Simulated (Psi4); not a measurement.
Run report: CH5BCl (charge −1), single-point calculation

The run: single-point calculation of CH5BCl, charge −1, multiplicity 3. Method and program: B2PLYP/6-311+G**, UKS (Psi4 1.11).

The geometry is that of the parent species in another charge or spin state. The geometry comes from this level: GFN2-xTB.

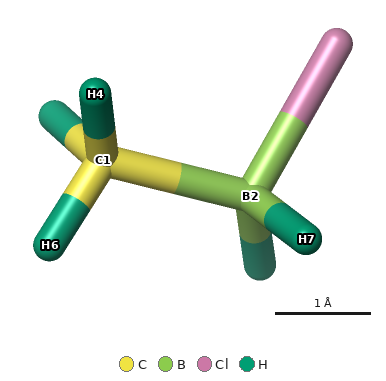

**Figure 1.** The structure as given in the input (stick view, seen at a tilt; atoms are numbered from 1 in the order of the input).

## The input (calc.py)
```python
import psi4

psi4.set_memory('1600 MB')
psi4.set_num_threads(1)
psi4.core.set_output_file('run.log', False)

with open('ch5bcl.xyz') as f:
    atoms = ''.join(f.readlines()[2:])
molecule = psi4.geometry('-1 3\n' + atoms + 'symmetry c1')

psi4.set_options({
    'basis': '6-311+G**',
    'reference': 'uks',
    'puream': True,
    'e_convergence': 1e-09,
    'd_convergence': 1e-08,
    'scf_type': 'pk',
    'dft_radial_points': 99,
    'dft_spherical_points': 590,
    'num_frozen_docc': 7,
    'maxiter': 200,
})

energy_value, wavefunction = psi4.energy('b2plyp', return_wfn=True)
print('E =', round(energy_value, 9))
```

## File ch5bcl.xyz
```
8
CH5BCl
C     -0.250810     0.813210    -0.116160
B      0.045260    -0.779890     0.071810
Cl     1.891270    -0.985600     0.462900
H     -0.018060     1.387960     0.783050
H      0.327230     1.249260    -0.933990
H     -1.308080     0.980960    -0.342480
H     -0.541280    -1.254220     1.016390
H     -0.145530    -1.411680    -0.941510
```

Run on 1 thread of Intel Xeon (Granite Rapids), 16 GiB of memory available, shared host.

Command:
```bash
python calc.py
```

## What the program printed
```
=> Loading Basis Set <=

    Name: 6-311+G**
    Role: ORBITAL
    Keyword: BASIS

         ---------------------------------------------------------
                                   SCF
                              UKS Reference
                        1 Threads,   1525 MiB Core
         ---------------------------------------------------------

  ==> Geometry <==

    Molecular point group: c1
    Full point group: C1

    Geometry (in Angstrom), charge = -1, multiplicity = 3:

       Center              X                  Y                   Z               Mass
    ------------   -----------------  -----------------  -----------------  -----------------
         C           -1.233479978957     1.326293000336    -0.356759471522    12.000000000000
         B           -0.937409978957    -0.266806999664    -0.168789471522    11.009305360000
         CL           0.908600021043    -0.472516999664     0.222300528478    34.968852682000
         H           -1.000729978957     1.901043000336     0.542450528478     1.007825032230
         H           -0.655439978957     1.762343000336    -1.174589471522     1.007825032230
         H           -2.290749978957     1.494043000336    -0.583079471522     1.007825032230
         H           -1.523949978957    -0.741136999664     0.775790528478     1.007825032230
         H           -1.128199978957    -0.898596999664    -1.182109471522     1.007825032230

  Running in c1 symmetry.

  Rotational constants: A =      0.91011  B =      0.16872  C =      0.15149 [cm^-1]
  Rotational constants: A =  27284.30930  B =   5058.15886  C =   4541.53706 [MHz]
  Nuclear repulsion =   89.231483692041124

  Charge       = -1
  Multiplicity = 3
  Electrons    = 34
  Nalpha       = 18
  Nbeta        = 16

  ==> Algorithm <==

  SCF Algorithm Type is PK.
  DIIS enabled.
  MOM disabled.
  Fractional occupation disabled.
  Guess Type is SAD.
  Energy threshold   = 1.00e-09
  Density threshold  = 1.00e-08
  Integral threshold = 1.00e-12

  ==> Primary Basis <==

  Basis Set: 6-311+G**
    Blend: 6-311+G**
    Number of shells: 54
    Number of basis functions: 104
    Number of Cartesian functions: 107
    Spherical Harmonics?: true
    Max angular momentum: 2

  ==> DFT Potential <==

   => LibXC <=

    Version 7.1.2

   => Composite Functional: B2PLYP <=

    B2PLYP Double Hybrid Exchange-Correlation Functional

    Deriv               =              1
    GGA                 =           TRUE
    Meta                =          FALSE

    Exchange Hybrid     =           TRUE
    MP2 Hybrid          =           TRUE

   => Exchange Functionals <=

    0.4700     XC_GGA_X_B88

   => Exact (HF) Exchange <=

    0.5300               HF

   => Correlation Functionals <=

    0.7300     XC_GGA_C_LYP

   => MP2 Correlation <=

    0.2700       MP2

   => LibXC Density Thresholds  <==

    XC_GGA_C_LYP:  1.00E-14
    XC_GGA_X_B88:  1.00E-15

   => Molecular Quadrature <=

    Radial Scheme          =       TREUTLER
    Pruning Scheme         =           NONE
    Nuclear Scheme         =       TREUTLER

    Blocking Scheme        =         OCTREE
    BS radius alpha        =              1
    Pruning alpha          =              1
    Radial Points          =             99
    Spherical Points       =            590
    Total Points           =         446822
    Total Blocks           =           3170
    Max Points             =            256
    Max Functions          =            102
    Weights Tolerance      =       1.00E-15

  ==> Integral Setup <==

  Using in-core PK algorithm.
   Calculation information:
      Number of atoms:                   8
      Number of AO shells:              54
      Number of primitives:             94
      Number of atomic orbitals:       107
      Number of basis functions:       104

      Integral cutoff                 1.00e-12
      Number of threads:                 1

  Performing in-core PK
  Using 29817060 doubles for integral storage.
  We computed 1021351 shell quartets total.
  Whereas there are 1103355 unique shell quartets.

  ==> DiskJK: Disk-Based J/K Matrices <==

    J tasked:                  Yes
    K tasked:                  Yes
    wK tasked:                  No
    Memory [MiB]:              892
    Schwarz Cutoff:          1E-12

  Cached 20.0% of DFT collocation blocks in 0.221 [GiB].

  Minimum eigenvalue in the overlap matrix is 8.1978193498E-04.
  Reciprocal condition number of the overlap matrix is 9.5421419926E-05.
    Using symmetric orthogonalization.

  ==> Pre-Iterations <==

  SCF Guess: Superposition of Atomic Densities via on-the-fly atomic UHF (no occupation information).

   -------------------------
    Irrep   Nso     Nmo
   -------------------------
     A        104     104
   -------------------------
    Total     104     104
   -------------------------

  ==> Iterations <==

                        Total Energy        Delta E     RMS |[F,P]|

   @UKS iter SAD:  -525.16638887354441   -5.25166e+02   0.00000e+00
   @UKS iter   1:  -525.21795843429140   -5.15696e-02   7.90624e-03 ADIIS/DIIS
   @UKS iter   2:  -524.65443243006416    5.63526e-01   1.13345e-02 ADIIS/DIIS
   @UKS iter   3:  -525.65320091171463   -9.98768e-01   2.21547e-03 ADIIS/DIIS
   @UKS iter   4:  -525.69629494878723   -4.30940e-02   8.23372e-04 ADIIS/DIIS
   @UKS iter   5:  -525.70222341445196   -5.92847e-03   2.08707e-04 ADIIS/DIIS
   @UKS iter   6:  -525.70461930637327   -2.39589e-03   2.23458e-04 ADIIS/DIIS
   @UKS iter   7:  -525.70620687168002   -1.58757e-03   1.46426e-04 ADIIS/DIIS
   @UKS iter   8:  -525.70858451630795   -2.37764e-03   1.14603e-04 ADIIS/DIIS
   @UKS iter   9:  -525.70983403249227   -1.24952e-03   5.71652e-05 DIIS
   @UKS iter  10:  -525.71020970309564   -3.75671e-04   2.15624e-05 DIIS
   @UKS iter  11:  -525.71035397152536   -1.44268e-04   1.65053e-05 DIIS
   @UKS iter  12:  -525.71043175818886   -7.77867e-05   1.19825e-05 DIIS
   @UKS iter  13:  -525.71049057427570   -5.88161e-05   7.48906e-06 DIIS
   @UKS iter  14:  -525.71051513964460   -2.45654e-05   5.53620e-06 DIIS
   @UKS iter  15:  -525.71053132225438   -1.61826e-05   4.31775e-06 DIIS
   @UKS iter  16:  -525.71054110484329   -9.78259e-06   1.89603e-06 DIIS
   @UKS iter  17:  -525.71054350339364   -2.39855e-06   1.17681e-06 DIIS
   @UKS iter  18:  -525.71054394274688   -4.39353e-07   3.95784e-07 DIIS
   @UKS iter  19:  -525.71054397598073   -3.32338e-08   1.80365e-07 DIIS
   @UKS iter  20:  -525.71054398578724   -9.80651e-09   7.50068e-08 DIIS
   @UKS iter  21:  -525.71054398631918   -5.31941e-10   4.12931e-08 DIIS
   @UKS iter  22:  -525.71054398653177   -2.12594e-10   3.67080e-08 DIIS
   @UKS iter  23:  -525.71054398669492   -1.63141e-10   3.57126e-08 DIIS
   @UKS iter  24:  -525.71054398693605   -2.41130e-10   3.47086e-08 DIIS
   @UKS iter  25:  -525.71054398764898   -7.12930e-10   3.18632e-08 DIIS
   @UKS iter  26:  -525.71054398931437   -1.66540e-09   2.57443e-08 DIIS
   @UKS iter  27:  -525.71054399019590   -8.81528e-10   1.95578e-08 DIIS
   @UKS iter  28:  -525.71054399080901   -6.13113e-10   1.10978e-08 DIIS
   @UKS iter  29:  -525.71054399095237   -1.43359e-10   3.87357e-09 DIIS
  Energy and wave function converged.

  ==> Post-Iterations <==

   Electrons on quadrature grid:
      Nalpha   =   18.0000020795 ; deviation = 2.080e-06
      Nbeta    =   16.0000000714 ; deviation = 7.136e-08
      Ntotal   =   34.0000021509 ; deviation = 2.151e-06

   @Spin Contamination Metric:   1.039496055E-02
   @S^2 Expected:                2.000000000E+00
   @S^2 Observed:                2.010394961E+00
   @S   Expected:                1.000000000E+00
   @S   Observed:                1.000000000E+00

    Orbital Energies [Eh]
    ---------------------

    Alpha Occupied:

       1A   -102.830590     2A    -10.435604     3A     -9.824481
       4A     -7.470664     5A     -7.460783     6A     -7.457284
       7A     -6.980843     8A     -0.844165     9A     -0.651412
      10A     -0.480734    11A     -0.368660    12A     -0.347267
      13A     -0.303308    14A     -0.297887    15A     -0.283250
      16A     -0.261105    17A     -0.222830    18A      0.067745

    Alpha Virtual:

      19A      0.133071    20A      0.139026    21A      0.144015
      22A      0.195465    23A      0.198576    24A      0.209187
      25A      0.210163    26A      0.218565    27A      0.243449
      28A      0.269338    29A      0.291402    30A      0.295303
      31A      0.325138    32A      0.333520    33A      0.355786
      34A      0.369486    35A      0.396925    36A      0.457497
      37A      0.492108    38A      0.513182    39A      0.586720
      40A      0.591121    41A      0.617491    42A      0.632736
      43A      0.633923    44A      0.688787    45A      0.721140
      46A      0.732853    47A      0.756805    48A      0.806652
      49A      0.839776    50A      0.865298    51A      0.922063
      52A      0.931812    53A      0.966153    54A      1.044414
      55A      1.057314    56A      1.082732    57A      1.141432
      58A      1.225903    59A      1.240968    60A      1.274307
      61A      1.310150    62A      1.419079    63A      1.452038
      64A      1.543755    65A      1.638984    66A      1.725034
      67A      1.751448    68A      1.782996    69A      1.835844
      70A      1.882285    71A      1.910996    72A      1.964015
      73A      2.000204    74A      2.106818    75A      2.223796
      76A      2.272852    77A      2.313734    78A      2.351627
      79A      2.463277    80A      2.504171    81A      2.512284
      82A      2.575490    83A      2.582093    84A      2.703902
      85A      2.739780    86A      2.759355    87A      2.774386
      88A      2.788736    89A      2.844305    90A      2.848410
      91A      2.967241    92A      3.034228    93A      3.084818
      94A      3.220198    95A      3.916358    96A      4.116605
      97A      4.116796    98A     10.090420    99A     15.017535
     100A     24.591912   101A     26.316538   102A     26.393029
     103A     26.787045   104A    217.232223

    Beta Occupied:

       1A   -102.825449     2A    -10.434776     3A     -9.819378
       4A     -7.457734     5A     -7.454412     6A     -7.451956
       7A     -6.979123     8A     -0.806678     9A     -0.645466
      10A     -0.442390    11A     -0.335400    12A     -0.322629
      13A     -0.288668    14A     -0.269124    15A     -0.242156
      16A     -0.210439

    Beta Virtual:

      17A     -0.054239    18A      0.137062    19A      0.144113
      20A      0.152883    21A      0.164476    22A      0.200729
      23A      0.206703    24A      0.215614    25A      0.217452
      26A      0.230828    27A      0.244889    28A      0.273826
      29A      0.295338    30A      0.301858    31A      0.338043
      32A      0.343553    33A      0.358879    34A      0.373281
      35A      0.401737    36A      0.461277    37A      0.512050
      38A      0.519457    39A      0.588815    40A      0.593723
      41A      0.624347    42A      0.636918    43A      0.656971
      44A      0.693535    45A      0.739354    46A      0.751855
      47A      0.757911    48A      0.813203    49A      0.842819
      50A      0.866910    51A      0.924711    52A      0.952892
      53A      0.973191    54A      1.064196    55A      1.092271
      56A      1.095844    57A      1.160004    58A      1.246414
      59A      1.257836    60A      1.288076    61A      1.323859
      62A      1.430735    63A      1.468939    64A      1.545611
      65A      1.646651    66A      1.726777    67A      1.778245
      68A      1.791307    69A      1.839209    70A      1.899117
      71A      1.918859    72A      1.973701    73A      2.008428
      74A      2.122885    75A      2.236546    76A      2.283538
      77A      2.329404    78A      2.354683    79A      2.469092
      80A      2.518546    81A      2.533287    82A      2.578536
      83A      2.586535    84A      2.715069    85A      2.744368
      86A      2.782514    87A      2.793523    88A      2.795518
      89A      2.850403    90A      2.860718    91A      2.991788
      92A      3.043364    93A      3.097021    94A      3.225751
      95A      3.917619    96A      4.117511    97A      4.118129
      98A     10.098834    99A     15.018822   100A     24.592765
     101A     26.330635   102A     26.395849   103A     26.789799
     104A    217.235914

    Final Occupation by Irrep:
              A
    DOCC [    16 ]
    SOCC [     2 ]
    NA   [    18 ]
    NB   [    16 ]

  @UKS Final Energy:  -525.71054399095237

   => Energetics <=

    Nuclear Repulsion Energy =             89.2314836920411238
    One-Electron Energy =                -903.9258400921053180
    Two-Electron Energy =                 307.8973366767664857
    DFT Exchange-Correlation Energy =     -18.9135242676546937
    Empirical Dispersion Energy =           0.0000000000000000
    VV10 Nonlocal Energy =                  0.0000000000000000
    Total Energy =                       -525.7105439909523739

  UHF NO Occupations:
  HONO-2 :   16  A 1.9973274
  HONO-1 :   17  A 1.0000000
  HONO-0 :   18  A 1.0000000
  LUNO+0 :   19  A 0.0026726
  LUNO+1 :   20  A 0.0019105
  LUNO+2 :   21  A 0.0004341
  LUNO+3 :   22  A 0.0000622

Computation Completed

Properties will be evaluated at   0.000000,   0.000000,   0.000000 [a0]

Properties computed using the SCF density matrix

 Multipole Moments:

 ------------------------------------------------------------------------------------
     Multipole            Electronic (a.u.)      Nuclear  (a.u.)        Total (a.u.)
 ------------------------------------------------------------------------------------

 L = 1.  Multiply by 2.5417464519 to convert [e a0] to [Debye]
 Dipole X            :          7.5159688           -6.1242231            1.3917457
 Dipole Y            :         -5.1577186            3.9847313           -1.1729873
 Dipole Z            :          1.9335549           -1.5626761            0.3708789
 Magnitude           :                                                    1.8575270

 ------------------------------------------------------------------------------------

	total time  =         45 seconds =       0.75 minutes

   => Loading Basis Set <=

    Name: (6-311+G** AUX)
    Role: RIFIT
    Keyword: DF_BASIS_MP2

	 --------------------------------------------------------
	                          DF-MP2
	      2nd-Order Density-Fitted Moller-Plesset Theory
	              UMP2 Wavefunction,   1 Threads

	 --------------------------------------------------------

	 --------------------------------------------------------
	                 NBF =   104, NAUX =   509
	 --------------------------------------------------------
	   CLASS    FOCC     OCC    AOCC    AVIR     VIR    FVIR
	   ALPHA       7      18      11      86      86       0
	    BETA       7      16       9      88      88       0
	 --------------------------------------------------------

	-----------------------------------------------------------
	 ==================> DF-MP2 Energies <====================
	-----------------------------------------------------------
	 Reference Energy          =    -525.7105439909523739 [Eh]
	 Singles Energy            =      -0.0000000000000000 [Eh]
	 Same-Spin Energy          =      -0.1267833258760928 [Eh]
	 Opposite-Spin Energy      =      -0.3950854753391940 [Eh]
	 Correlation Energy        =      -0.5218688012152869 [Eh]
	 Total Energy              =    -526.2324127921676791 [Eh]
	-----------------------------------------------------------
	 ================> DF-SCS-MP2 Energies <==================
	-----------------------------------------------------------
	 SCS Same-Spin Scale       =       0.3333333333333333 [-]
	 SCS Opposite-Spin Scale   =       1.2000000000000000 [-]
	 SCS Same-Spin Energy      =      -0.0422611086253643 [Eh]
	 SCS Opposite-Spin Energy  =      -0.4741025704070328 [Eh]
	 SCS Correlation Energy    =      -0.5163636790323971 [Eh]
	 SCS Total Energy          =    -526.2269076699848256 [Eh]
	-----------------------------------------------------------

    B2PLYP Energy Summary
    ---------------------
    DFT Reference Energy                  =  -525.7105439909523739
    Scaled MP2 Correlation                =    -0.1409045763281275
    @Final double-hybrid DFT total energy =  -525.8514485672804994

	total time  =          0 seconds =       0.00 minutes
```

## Standard output
```
E = -525.851448567
```

## Results in brief

- outcome: converged
- total energy: −525.851449 hartree
- SCF energy: −525.710544 hartree
- basis functions: 104
- ⟨S²⟩: 2.010
- wall time: 45 s
- peak memory: 0.69 GiB

## Notes

The record of the run, not the program, notes: unbound anion.
